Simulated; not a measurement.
## Phonons of VAgPt in the AlB2 type

Question: is the lattice of VAgPt in the AlB2 type stable, and if so, what are its coupling constant and resistivity?

Method: DFT PBEsol, scalar-relativistic, plane waves, PAW; PAW set soft_1.

The structure was built from a prototype and need not be the compound's stable phase.

**1. Starting point**

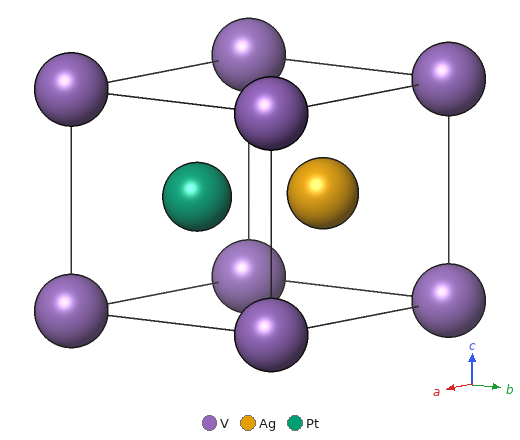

Start, viewed from a free direction; vanadium purple, silver orange, platinum teal. Some periodic images of atoms are drawn too.

**2. Rough relaxation**

Large forces or a large pressure at the start call for a first relaxation with loose thresholds.

The input, input.yaml:

```yaml
crystal:
  lattice:
    - [3.69666, 0.0, 0.0]
    - [-1.84833, 3.2014, 0.0]
    - [0.0, 0.0, 3.88149]
  atoms:
    - { symbol: V, position: [0.0, 0.0, 0.0] }
    - { symbol: Ag, position: [0.33333333, 0.66666667, 0.5] }
    - { symbol: Pt, position: [0.66666667, 0.33333333, 0.5] }
kpoints:
  mp_grid: { grid: [6, 6, 6] }
hamiltonian:
  xc: pbesol
  pseudopotentials: { kind: paw, paw: { folder: soft_1 }, xc_functional: pbe }
scf:
  occupations: { method: gaussian, width: 0.1 }
output:
  forces: true
  stress: true
  eigenvalues: true
relax:
  adjacent_minimum: "off"
  f_tol: 0.05
  max_steps: 80
  cell: { stress_tol: 0.5 }
```

Launch:

```
$ dft run input.yaml --threads 4 --pin off --max-ram 12288MiB --backend cpu --events-out ev --progress --plain --runs-dir out
```

Numbers of over 12 decimals in the logs are rounded to 6 here.

Output:

```text
The last accepted step is kept in <dir> (removed where the run ends without a failure and the disk answers)
Engine: dft, aarch64-unknown-linux-gnu
Pseudopotentials: kind: paw
Pseudopotential: V, paw, valence charge 13, recommended cutoff 420 eV (normal), soft_1/V.paw
Pseudopotential: Ag, paw, valence charge 19, recommended cutoff 420 eV (normal), soft_1/Ag.paw
Pseudopotential: Pt, paw, valence charge 18, recommended cutoff 420 eV (normal), soft_1/Pt.paw
Functional definition: PBEsol
  exchange = pbesol_x
  correlation = pbesol_c
Crystal: 3 atoms, lattice volume = 45.935 Å³
Basis set: ecut = 420 eV, 889 PW (Γ), exchange–correlation on 50×50×54 points (8 copies of the dense FFT grid, shifted against one another)
Bands: 30, of which v1, the nominal top of the filled ones, is band 25 counted from 1 (24 counted from 0)
Symmetry: 12 space group operations
Space group: P-6m2 (ITA 187), of the structure as read, at distance tolerance 3.6e-5 Å
k-points: 28 of 216 (time reversal used)
Non-local potential: V, projectors of the file, l = 0: 3, l = 1: 2, l = 2: 3, l = 3: 1
Non-local potential: Ag, projectors of the file, l = 0: 3, l = 1: 2, l = 2: 2, l = 3: 1
Non-local potential: Pt, projectors of the file, l = 0: 3, l = 1: 2, l = 2: 2, l = 3: 1
PAW form: soft (Blöchl's): semilocal exchange-correlation on the pseudo side does not see the compensation charge
PAW frozen core: V, regenerated for the run's functional, and the local potential with it (the file was generated under x = pbe(κ = 0.804, μ = 0.219515), c = pbe(β = 0.066725))
PAW frozen core: Ag, regenerated for the run's functional, and the local potential with it (the file was generated under x = pbe(κ = 0.804, μ = 0.219515), c = pbe(β = 0.066725))
PAW frozen core: Pt, regenerated for the run's functional, and the local potential with it (the file was generated under x = pbe(κ = 0.804, μ = 0.219515), c = pbe(β = 0.066725))
PAW one-centre angular grid: V, 590 points (default); XC on 64 Gauss nodes
PAW one-centre angular grid: Ag, 590 points (default); XC on 64 Gauss nodes
PAW one-centre angular grid: Pt, 590 points (default); XC on 64 Gauss nodes
Initial density: superposition of atomic densities (chi_scale 0.1, normalization cell, long waves kept (reshape's long-wave potential 0.00 eV rms))
Initial wavefunctions: pseudopotential atomic-orbital guess
Functional: x = pbesol(κ = 0.804, μ = 0.123457), c = pbesol(β = 0.046)
SCF iter   1: F=—  HF=-22795.496715 eV  |F-HF|=—  |Δ(HF+E_count)|=         —  Δρ=4.75e-1  dr2=1.86e2  ethr=3.10e-3  ⟨swp⟩=4.0  Hψ=2737  notcnv=0
preconditioner: auto → Kerker (q_TF=auto, 2.767 Å⁻¹)  [metal: Δε(μ)=0.008 eV  Ē_g=5.547 eV  σ=0.100 eV  W_gap=0.04  n_scr=20 (ndim 8)  ℏωp=27.9 eV  f_vac=0.000  D(μ)=4.41/eV (n_scr^D=58)]
SCF iter   2: F=—  HF=-22787.426555 eV  |F-HF|=—  |Δ(HF+E_count)|=    8.07e0  Δρ=1.51e-1  dr2=2.13e1  ethr=3.10e-3  ⟨swp⟩=2.9  Hψ=1831  notcnv=0  defer=4
SCF iter   3: F=—  HF=-22785.926748 eV  |F-HF|=—  |Δ(HF+E_count)|=    1.50e0  Δρ=6.16e-2  dr2=3.30e0  ethr=3.10e-3  ⟨swp⟩=2.3  Hψ=1421  notcnv=0  defer=1
SCF iter   4: F=—  HF=-22785.685826 eV  |F-HF|=—  |Δ(HF+E_count)|=   2.41e-1  Δρ=2.44e-2  dr2=5.01e-1  ethr=3.10e-3  ⟨swp⟩=2.0  Hψ=1087  notcnv=0  defer=1
SCF iter   5: F=—  HF=-22785.634096 eV  |F-HF|=—  |Δ(HF+E_count)|=   5.17e-2  Δρ=7.88e-3  dr2=3.97e-2  ethr=1.00e-3  ⟨swp⟩=2.0  Hψ=1005  notcnv=0
SCF iter   6: F=—  HF=-22785.626310 eV  |F-HF|=—  |Δ(HF+E_count)|=   7.79e-3  Δρ=2.06e-3  dr2=1.27e-3  ethr=7.94e-5  ⟨swp⟩=1.7  Hψ=1146  notcnv=0
SCF iter   7: F=—  HF=-22785.626097 eV  |F-HF|=—  |Δ(HF+E_count)|=   2.13e-4  Δρ=6.37e-4  dr2=3.34e-4  ethr=2.55e-6  ⟨swp⟩=2.9  Hψ=1535  notcnv=0
SCF iter   8: F=—  HF=-22785.626027 eV  |F-HF|=—  |Δ(HF+E_count)|=   6.99e-5  Δρ=2.06e-4  dr2=3.09e-5  ethr=6.69e-7  ⟨swp⟩=2.4  Hψ=1291  notcnv=0
SCF iter   9: F=—  HF=-22785.626027 eV  |F-HF|=—  |Δ(HF+E_count)|=   4.17e-7  Δρ=6.45e-5  dr2=2.87e-6  ethr=6.18e-8  ⟨swp⟩=2.0  Hψ=1126  notcnv=0
SCF iter  10: F=—  HF=-22785.626027 eV  |F-HF|=—  |Δ(HF+E_count)|=   5.57e-7  Δρ=2.33e-5  dr2=3.33e-7  ethr=5.74e-9  ⟨swp⟩=2.3  Hψ=1248  notcnv=0
SCF iter  11: F=-22785.626026 eV  HF=-22785.626026 eV  |F-HF|=2.08e-9  |Δ(HF+E_count)|=   4.12e-8  Δρ=3.91e-6  dr2=6.71e-9  ethr=2.00e-10  ⟨swp⟩=4.5  Hψ=2832  notcnv=0
SCF 1 converged in 11 iterations: F = -22785.626026 eV  dr2 = 6.71e-9
  greatest PAW one-centre occupation: 1.001 electrons in one spin orbital (limit 2), on the Ag atom at site 1 (counted from 0), in its partial waves of l = 0
relax step   1: F+E_penalty+E_count = -22785.62602648 eV  Δ(F+E_penalty+E_count) = +0.000e0 eV  max|allowed force component| = 7.710e-17 eV/Å  Δτ_max = 0.0000 Å  P = +68.224 GPa  Ω = 45.935 Å³  (11 SCF iters, dr2 threshold 1.00e-7 eV, accepted)
Crystal: 3 atoms, lattice volume = 50.125 Å³
Basis set: ecut = 420 eV, 997 PW (Γ), exchange–correlation on 50×50×54 points (8 copies of the dense FFT grid, shifted against one another)
Initial density: handed on by an earlier stage of this run
Initial wavefunctions: those handed on with the density
SCF iter   1: F=—  HF=-22788.159343 eV  |F-HF|=—  |Δ(HF+E_count)|=         —  Δρ=5.29e-2  dr2=2.71e0  ethr=3.10e-3  ⟨swp⟩=5.3  Hψ=3304  notcnv=0
preconditioner: auto → Kerker (q_TF=auto, 2.727 Å⁻¹)  [metal: Δε(μ)=0.017 eV  Ē_g=6.083 eV  σ=0.100 eV  W_gap=0.10  n_scr=20 (ndim 8)  ℏωp=26.7 eV  f_vac=0.000  D(μ)=7.35/eV (n_scr^D=108)]
SCF iter   2: F=—  HF=-22787.967900 eV  |F-HF|=—  |Δ(HF+E_count)|=   1.91e-1  Δρ=1.90e-2  dr2=4.11e-1  ethr=3.10e-3  ⟨swp⟩=2.0  Hψ=1173  notcnv=0  defer=1
SCF iter   3: F=—  HF=-22787.937452 eV  |F-HF|=—  |Δ(HF+E_count)|=   3.04e-2  Δρ=6.55e-3  dr2=1.24e-2  ethr=8.23e-4  ⟨swp⟩=1.2  Hψ=843  notcnv=0  defer=2
SCF iter   4: F=—  HF=-22787.936533 eV  |F-HF|=—  |Δ(HF+E_count)|=   9.19e-4  Δρ=4.61e-3  dr2=1.05e-2  ethr=2.49e-5  ⟨swp⟩=2.0  Hψ=1512  notcnv=0  defer=2
SCF iter   5: F=—  HF=-22787.935071 eV  |F-HF|=—  |Δ(HF+E_count)|=   1.46e-3  Δρ=1.67e-3  dr2=2.90e-3  ethr=2.11e-5  ⟨swp⟩=1.0  Hψ=838  notcnv=0  defer=2
SCF iter   6: F=—  HF=-22787.934781 eV  |F-HF|=—  |Δ(HF+E_count)|=   2.90e-4  Δρ=2.58e-4  dr2=4.10e-5  ethr=5.80e-6  ⟨swp⟩=1.0  Hψ=839  notcnv=0  defer=2
SCF iter   7: F=—  HF=-22787.934738 eV  |F-HF|=—  |Δ(HF+E_count)|=   4.30e-5  Δρ=8.01e-5  dr2=4.31e-6  ethr=8.20e-8  ⟨swp⟩=2.0  Hψ=1106  notcnv=0  defer=2
SCF iter   8: F=—  HF=-22787.934737 eV  |F-HF|=—  |Δ(HF+E_count)|=   7.17e-7  Δρ=2.50e-5  dr2=4.88e-7  ethr=8.61e-9  ⟨swp⟩=2.2  Hψ=1085  notcnv=0  defer=2
[...]
relax step   5: F+E_penalty+E_count = -22790.93012737 eV  Δ(F+E_penalty+E_count) = -6.793e-1 eV  max|allowed force component| = 8.018e-17 eV/Å  Δτ_max = 0.0000 Å  P = -0.360 GPa  Ω = 50.114 Å³  energy of the carried Pulay correction = -4.675e-3 eV  (7 SCF iters, dr2 threshold 3.00e-7 eV, accepted)
relax step   6: F+E_penalty+E_count = -22791.56604901 eV  Δ(F+E_penalty+E_count) = -6.359e-1 eV  max|allowed force component| = 1.789e-16 eV/Å  Δτ_max = 0.0000 Å  P = -2.244 GPa  Ω = 48.388 Å³  energy of the carried Pulay correction = -3.603e-3 eV  (7 SCF iters, dr2 threshold 3.00e-7 eV, accepted)
relax step   7: F+E_penalty+E_count = -22792.18927186 eV  Δ(F+E_penalty+E_count) = -6.232e-1 eV  max|allowed force component| = 8.018e-17 eV/Å  Δτ_max = 0.0000 Å  P = -1.846 GPa  Ω = 46.384 Å³  energy of the carried Pulay correction = -2.231e-3 eV  (7 SCF iters, dr2 threshold 3.00e-7 eV, accepted)
relax step   8: F+E_penalty+E_count = -22792.62939782 eV  Δ(F+E_penalty+E_count) = -4.401e-1 eV  max|allowed force component| = 8.789e-17 eV/Å  Δτ_max = 0.0000 Å  P = +2.307 GPa  Ω = 44.252 Å³  energy of the carried Pulay correction = -6.654e-4 eV  (6 SCF iters, dr2 threshold 3.00e-7 eV, accepted)
relax step   9: F+E_penalty+E_count = -22792.65134690 eV  Δ(F+E_penalty+E_count) = -2.195e-2 eV  max|allowed force component| = 1.758e-16 eV/Å  Δτ_max = 0.0000 Å  P = +8.192 GPa  Ω = 42.818 Å³  energy of the carried Pulay correction = +3.947e-4 eV  (6 SCF iters, dr2 threshold 3.00e-7 eV, accepted)
relax step  10: F+E_penalty+E_count = -22792.70471786 eV  Δ(F+E_penalty+E_count) = -5.337e-2 eV  max|allowed force component| = 1.750e-16 eV/Å  Δτ_max = 0.0000 Å  P = -2.355 GPa  Ω = 44.650 Å³  energy of the carried Pulay correction = -1.185e-3 eV  (6 SCF iters, dr2 threshold 3.00e-7 eV, accepted)
relax step  11: F+E_penalty+E_count = -22792.70826801 eV  Δ(F+E_penalty+E_count) = -3.550e-3 eV  max|allowed force component| = 7.401e-17 eV/Å  Δτ_max = 0.0000 Å  P = +0.252 GPa  Ω = 44.201 Å³  energy of the carried Pulay correction = -7.769e-4 eV  (6 SCF iters, dr2 threshold 3.00e-7 eV, accepted)
relax step  12: F+E_penalty+E_count = -22792.81404740 eV  Δ(F+E_penalty+E_count) = -1.058e-1 eV  max|allowed force component| = 1.226e-16 eV/Å  Δτ_max = 0.0000 Å  P = +3.974 GPa  Ω = 44.201 Å³  stress off target by 5.82e0 GPa  SCF on the basis re-selected at this cell (its energy is not comparable with the rows above)  (6 SCF iters)
relax step  13: F+E_penalty+E_count = -22792.82891720 eV  Δ(F+E_penalty+E_count) = -1.487e-2 eV  max|allowed force component| = 6.168e-17 eV/Å  Δτ_max = 0.0000 Å  P = +0.837 GPa  Ω = 44.833 Å³  energy of the carried Pulay correction = -4.325e-4 eV  (6 SCF iters, dr2 threshold 3.00e-7 eV, accepted)
relax step  14: F+E_penalty+E_count = -22792.82955720 eV  Δ(F+E_penalty+E_count) = -6.400e-4 eV  max|allowed force component| = 6.168e-17 eV/Å  Δτ_max = 0.0000 Å  P = +0.011 GPa  Ω = 45.011 Å³  energy of the carried Pulay correction = -5.537e-4 eV  (6 SCF iters, dr2 threshold 3.00e-7 eV, accepted)
iter 1 solved again at ethr=2.26e-8 eV; its pass at ethr=3.10e-3 eV (dr2=1.13e-5 eV) is discarded
SCF iter   1: F=—  HF=-22792.830034 eV  |F-HF|=—  |Δ(HF+E_count)|=         —  Δρ=5.09e-4  dr2=2.57e-6  ethr=2.26e-8  ⟨swp⟩=3.0  Hψ=4939  notcnv=0
preconditioner: auto → none  [metal: Δε(μ)=0.061 eV  Ē_g=5.830 eV  σ=0.100 eV  W_gap=0.31  n_scr=8 (ndim 8)  ℏωp=28.2 eV  f_vac=0.000  D(μ)=2.34/eV (n_scr^D=26)]
SCF iter   2: F=—  HF=-22792.830095 eV  |F-HF|=—  |Δ(HF+E_count)|=   6.08e-5  Δρ=2.54e-4  dr2=6.36e-7  ethr=5.13e-9  ⟨swp⟩=1.0  Hψ=840  notcnv=0
SCF iter   3: F=—  HF=-22792.830105 eV  |F-HF|=—  |Δ(HF+E_count)|=   9.73e-6  Δρ=1.20e-5  dr2=3.88e-8  ethr=1.27e-9  ⟨swp⟩=1.0  Hψ=840  notcnv=0
iter 4 did not close the SCF: its close was put off for the readings that it lacked (scf_convergence_deferred on its scf_iter line)
SCF iter   4: F=-22792.830105 eV  HF=-22792.830105 eV  |F-HF|=3.64e-12  |Δ(HF+E_count)|=   3.08e-9  Δρ=7.84e-7  dr2=8.48e-11  ethr=7.77e-11  ⟨swp⟩=2.0  Hψ=1400  notcnv=0
iter 5 did not close the SCF: its close was put off for the readings that it lacked (scf_convergence_deferred on its scf_iter line)
SCF iter   5: F=-22792.830105 eV  HF=-22792.830105 eV  |F-HF|=3.64e-12  |Δ(HF+E_count)|=  5.82e-11  Δρ=1.84e-7  dr2=7.09e-12  ethr=1.00e-12  ⟨swp⟩=1.0  Hψ=841  notcnv=0
SCF iter   6: F=-22792.830105 eV  HF=-22792.830105 eV  |F-HF|=0.00e0  |Δ(HF+E_count)|=    0.00e0  Δρ=4.11e-8  dr2=4.67e-13  ethr=1.00e-12  ⟨swp⟩=1.1  Hψ=1799  notcnv=0
SCF 15 converged in 6 iterations: F = -22792.830105 eV  dr2 = 4.67e-13
relax step  15: F+E_penalty+E_count = -22792.83010488 eV  Δ(F+E_penalty+E_count) = -5.477e-4 eV  max|allowed force component| = 6.168e-17 eV/Å  Δτ_max = 0.0000 Å  P = +0.009 GPa  Ω = 45.011 Å³  stress off target by 2.12e-2 GPa  SCF on the basis re-selected at this cell (its energy is not comparable with the rows above)  (6 SCF iters)
basis re-selected at this cell: Δ(F+E_penalty+E_count) = -5.477e-4 eV, ΔP = -0.002 GPa vs the last step (what re-selecting the basis moved, of the pressure what is left beyond the Pulay correction that the steps carried, after the strain that the cell walked since its last selection, with what the two solves' SCF thresholds leave and, on support functions, any second-order correction that the steps lacked; it is no m [...]
SCF converged after 6 iterations
Free energy (F): -22792.830105 eV
Harris-Foulkes:  -22792.830105 eV  (|F-HF|=0.00e0)
Internal energy: -22792.818414 eV  (E = F + TS)
E sigma→0 (E₀):  -22792.824259 eV
Entropy (-TS):   -0.011691 eV (-3.897 meV/atom)
Fermi energy:    19.362835 eV
--- Per-component energies (eV) ---
  E_band       = -517.054633
  E_kinetic    = 1359.012237
  E_local      = -4557.198734  (includes V_loc(G=0)·N_el)
  E_nonlocal   = 322.671672
  E_hartree    = 2002.891224
  E_xc         = -504.522035
  E_vxc        = -618.533645  (∫ρ·V_xc dr)
  E_paw        = -14330.696264  (= ΣΔE_a)
  E_vpaw       = -1028.791211  (= ΣTr[D̂ρ^β])
  E_aug_tail   = 0.002569  (compensation charges beyond the density's cutoff)
  E_ewald      = -7085.738534
  E_core_change = 0.759451  (= ΣΔE_core)
  E_smearing   = -0.011691  (= −TS)
  E_closure    = 0.000000  (closes the sum)
  Σ components = -22792.830105   (vs F -22792.830105, Δ=0.00e0)
--- Forces (eV/Å), atoms counted from 1 ---
  atom   1  V     -0.00000000     0.00000000     0.00000000
  atom   2  Ag     0.00000000    -0.00000000     0.00000000
  atom   3  Pt     0.00000000     0.00000000     0.00000000
  max |Σ_I F_I| component: 3.70e-17 eV/Å
--- Stress (GPa, compression-positive) ---
        0.021194      -0.000000       0.000000
       -0.000000       0.021194       0.000000
        0.000000       0.000000      -0.015960
  P = ⅓ Tr σ = 0.0088 GPa (0.088 kbar)
--- Band table (eV; the first three rows and the last of 28) ---
  k-point 0: bands = [... 21 lower, 18.1106, 18.2529, 18.2529, 18.3453, 18.3453, 21.1775, 21.1775, 25.5654, ... 1 higher]
  k-point 1: bands = [... 21 lower, 17.1605, 17.1605, 18.8198, 19.3663, 19.3663, 20.8076, 20.8076, 25.7130, ... 1 higher]
  k-point 2: bands = [... 21 lower, 16.0471, 17.5647, 20.1805, 20.1805, 20.4222, 20.4222, 20.4757, 25.1812, ... 1 higher]
  k-point 27: bands = [... 21 lower, 18.2351, 18.7934, 19.1659, 19.2288, 20.4938, 21.1981, 21.5022, 23.1511, ... 1 higher]
--- Relaxed structure (13 steps of the walk, 13 accepted, 2 SCFs on fresh bases) ---
  F+E_penalty+E_count = -22792.83010488 eV   max|allowed force component| = 6.168e-17 eV/Å   (the final SCF, on the basis selected at the relaxed cell)
  cell:  # Å, volume = 45.0114 Å³
    - [4.445570, 0, 0.0]
    - [-2.222785, 3.849976, 0.0]
    - [0.0, 0.0, 2.629885]
  atoms:
    - { symbol: V, position: [0, 0, 0.0] }
    - { symbol: Ag, position: [0.333333, 0.666667, 0.5] }
    - { symbol: Pt, position: [0.666667, 0.333333, 0.5] }
```

It took 20 s on 4 threads of Arm Neoverse V1, shared host; peak memory 0.42 GiB.

This run has no spin polarisation, although V can carry a moment.

Relaxation path:

```tsv
step	energy less that of the first step (eV)	largest force component (eV/Å)	pressure (GPa)	volume (Å³)
1	0.0000	0.0000	68.22	45.94
2	-2.3087	0.0000	30.36	50.12
3	-3.7452	0.0000	12.55	51.47
4	-4.6248	0.0000	3.87	51.27
5	-5.3041	0.0000	-0.36	50.11
6	-5.9400	0.0000	-2.24	48.39
7	-6.5632	0.0000	-1.85	46.38
8	-7.0034	0.0000	2.31	44.25
9	-7.0253	0.0000	8.19	42.82
10	-7.0787	0.0000	-2.35	44.65
11	-7.0822	0.0000	0.25	44.20
12*	-7.1880	0.0000	3.97	44.20
13	-7.2029	0.0000	0.84	44.83
14	-7.2035	0.0000	0.01	45.01
15*	-7.2041	0.0000	0.01	45.01
```

Relaxation steps marked * repeat the geometry before them on a plane-wave basis chosen anew for their cell, so energy and pressure can jump there.

Forces are held to the 12 operations that the run works with; a distortion that breaks them can't arise in this run.

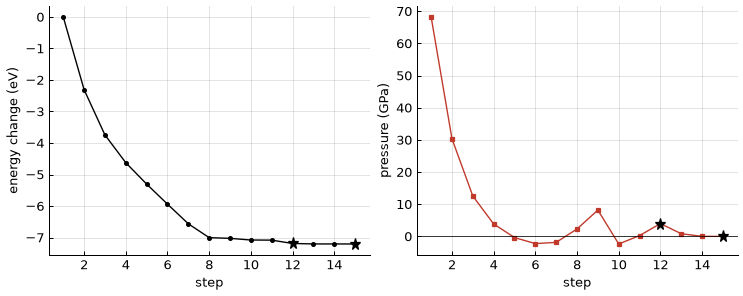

Energy and pressure along the relaxation. Stars mark steps on a basis chosen anew.

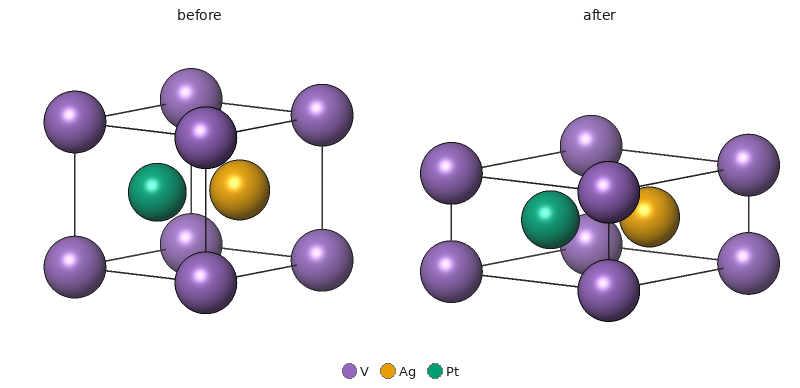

The structure before and after the relaxation, drawn at the same scale.

```tsv
cell as run	before	after	change
a (Å)	3.697	4.446	+20.3 %
b (Å)	3.697	4.446	+20.3 %
c (Å)	3.881	2.630	-32.2 %
volume (Å³/atom)	15.31	15.00	-2.0 %
```

Final coordinates:

```xyz
3
Lattice="4.4456 0.0000 0.0000 -2.2228 3.8500 0.0000 0.0000 0.0000 2.6299" Properties=species:S:1:pos:R:3 pbc="T T T"
V     0.0000    0.0000    0.0000
Ag    0.0000    2.5667    1.3149
Pt    2.2228    1.2833    1.3149
```

This step gave:

- pressure: 0.008809 GPa
- volume per atom: 15.00 Å³/atom
- metallic on mesh: yes
- gap on the k-mesh: 0 eV

The largest force is now zero by symmetry and the largest stress component 0.021 GPa.

**3. Relaxation**

The structure is brought to rest under this functional.

input.yaml, the sections that differ from step 2:

```yaml
crystal:
  lattice:
    - [4.4455696873, 0.0, 0.0]
    - [-2.2227848437, 3.8499762835, 0.0]
    - [0.0, 0.0, 2.6298854715]
  atoms:
    - { symbol: V, position: [0.0, 0.0, 0.0] }
    - { symbol: Ag, position: [0.3333333333, 0.6666666667, 0.5] }
    - { symbol: Pt, position: [0.6666666667, 0.3333333333, 0.5] }
kpoints:
  mp_grid: { grid: [9, 9, 12] }
relax:
  adjacent_minimum: "off"
  f_tol: 0.005
  max_steps: 80
  cell: { stress_tol: 0.05 }
# hamiltonian, scf, output: as in step 2
```

Output:

```text
[the first part of the log is left out]
  E_paw        = -14330.486493  (= ΣΔE_a)
  E_vpaw       = -1028.426549  (= ΣTr[D̂ρ^β])
  E_aug_tail   = 0.002575  (compensation charges beyond the density's cutoff)
  E_ewald      = -7085.146925
  E_core_change = 0.759451  (= ΣΔE_core)
  E_smearing   = -0.011258  (= −TS)
  E_closure    = -0.000000  (closes the sum)
  Σ components = -22792.810621   (vs F -22792.810621, Δ=0.00e0)
[...]
--- Stress (GPa, compression-positive) ---
       -0.020127      -0.000000      -0.000000
       -0.000000      -0.020127       0.000000
       -0.000000       0.000000      -0.030992
  P = ⅓ Tr σ = -0.0237 GPa (-0.237 kbar)
--- Band table (eV; the first three rows and the last of 84) ---
[...]
--- Relaxed structure (3 steps of the walk, 3 accepted, 1 SCFs on fresh bases) ---
[...]
cell:  # Å, volume = 45.0230 Å³
    - [4.438770, 2.8823437146306734e-11, 0]
    - [-2.219385, 3.844088, 1.2790196116547216e-19]
    - [0, 0, 2.638630]
  atoms:
    - { symbol: V, position: [0, 0, 0] }
    - { symbol: Ag, position: [0.333333, 0.666667, 0.500000] }
    - { symbol: Pt, position: [0.666667, 0.333333, 0.500000] }
```

The job ended after 16 s (4 threads; peak memory 0.5 GiB; 60 s of CPU time).

Relaxation path:

```tsv
step	energy less that of the first step (eV)	largest force component (eV/Å)	pressure (GPa)	volume (Å³)
1	0.0000	0.0000	0.03	45.01
2	-0.0006	0.0000	0.09	45.00
3	-0.0009	0.0000	-0.02	45.02
4	-0.0009	0.0000	-0.02	45.02
```

The log counts 1 steps on a newly chosen plane-wave basis, not all of them marked here; energy and pressure can jump at such steps.

```tsv
conventional cell, symmetrised	before	after	change
a (Å)	4.446	4.439	-0.2 %
b (Å)	4.446	4.439	-0.2 %
c (Å)	2.630	2.639	+0.3 %
volume (Å³/atom)	15.00	15.01	+0.0 %
```

Final coordinates:

```xyz
3
Lattice="4.4388 0.0000 0.0000 -2.2194 3.8441 0.0000 0.0000 0.0000 2.6386" Properties=species:S:1:pos:R:3 pbc="T T T"
V     0.0000    0.0000    0.0000
Ag    0.0000    2.5627    1.3193
Pt    2.2194    1.2814    1.3193
```

This step gave:

| Property | Result |
| --- | --- |
| pressure | -0.02375 GPa |
| volume per atom | 15.01 Å³/atom |

The largest force is now zero by symmetry and the largest stress component 0.031 GPa.

(Part 1 of 2 ends here.)

[Logs are printed without paths, hosts, clocks, repeated set-up lines and the standing remarks that a program may print on its own settings, such as how far it seeks lower states.]

[Hosts, paths, dates, database ids (printed as entryN), source tags and the programs' standing remarks are cut or masked in the printed files.]
